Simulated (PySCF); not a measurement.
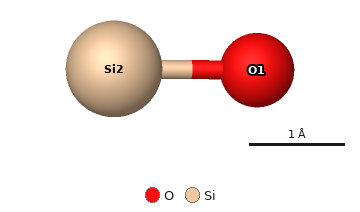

**Figure 1.** The input geometry (ball-and-stick view, seen at a tilt; atoms are numbered from 1 in the order of the input). Bond lengths as drawn: O–Si 1.52 Å.

**SiO: core-level calculation**

The run: core-level calculation of SiO, SMILES [O+]#[Si-]. Method and program: delta-SCF UKS HF, pcX-2 on the ionised atom, pcseg-1 elsewhere, spin-free X2C (PySCF 2.14.0).

The run did not end well. Figures and captions count atoms from 1; the log counts them from 0 in places.

## Input file
```
{"job": {"kind": "xps", "xc": "HF"}, "charge": 0, "multiplicity": 1}
O     -0.693810    -0.300544     0.062352
Si     0.711322     0.271712    -0.074446
```

The first line tells a small driver script what to run in PySCF; the rest is the geometry in Å.

Launched with:
```bash
OMP_NUM_THREADS=1 python <driver script> task.json out
```

## Output
```
ground state, core basis on atom 0 (O), 63 functions
  cycle   1  E = -364.25940219  |g| = 7.86e-01
  cycle   2  E = -364.22768520  |g| = 9.50e-01
  cycle   3  E = -364.40611496  |g| = 3.70e-02
  cycle   4  E = -364.40689258  |g| = 1.00e-02
  cycle   5  E = -364.40694386  |g| = 2.36e-03
  cycle   6  E = -364.40694651  |g| = 4.34e-04
  E(ground) = -364.40694651 Eh
hole in O 1s of atom 0
  cycle   1  E = -343.86098873  |g| = 2.21e+00
  cycle   2  E = -344.34158360  |g| = 1.29e+00
  cycle   3  E = -344.70642854  |g| = 9.95e-02
  cycle   4  E = -344.70984818  |g| = 2.33e-02
[... 222 cycles left out ...]
  cycle  71  E = -360.45215425  |g| = 5.78e-03
  cycle  72  E = -360.45190621  |g| = 8.08e-03
  cycle  73  E = -360.45215629  |g| = 6.14e-03
  cycle  74  E = -360.45233786  |g| = 6.60e-03
  cycle  75  E = -360.45216620  |g| = 5.43e-03
  cycle  76  E = -360.45216200  |g| = 5.44e-03
  cycle  77  E = -360.45214770  |g| = 5.41e-03
  cycle  78  E = -360.45225159  |g| = 6.37e-03
  cycle  79  E = -360.45208490  |g| = 5.82e-03
  cycle  80  E = -360.45212677  |g| = 5.72e-03
  E(ion) = -360.45212677 Eh   <S^2> = 0.8219   hole on atom = 1.003   binding energy = 108.762 eV
  2p3/2 = 108.577 eV   2p1/2 = 109.172 eV
```

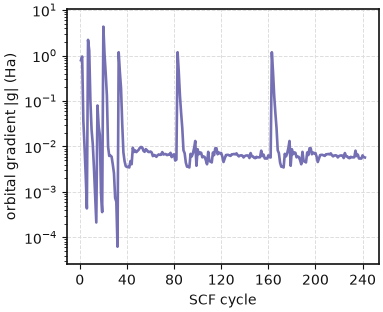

**Figure 2.** Convergence of the self-consistent field: orbital gradient |g| against the SCF cycle. All cycles printed in the log are drawn one after another.

## Outcome

| quantity | value |
| --- | --- |
| outcome | not converged |
| hardware | 1 CPU thread, shared host |
| wall time | 11 s |
| peak memory | 0.28 GiB |

## Diagnosis

The run did not converge. At least one of its steps failed, so the values that rest on that step are not results. Checks after the run noted: Si2p on atom 1: valence filled by overlap, may be an excited ion; Si2p on atom 1: not converged or hole moved.

Hardware: one thread of Arm Neoverse N1. The machine was shared with other jobs.
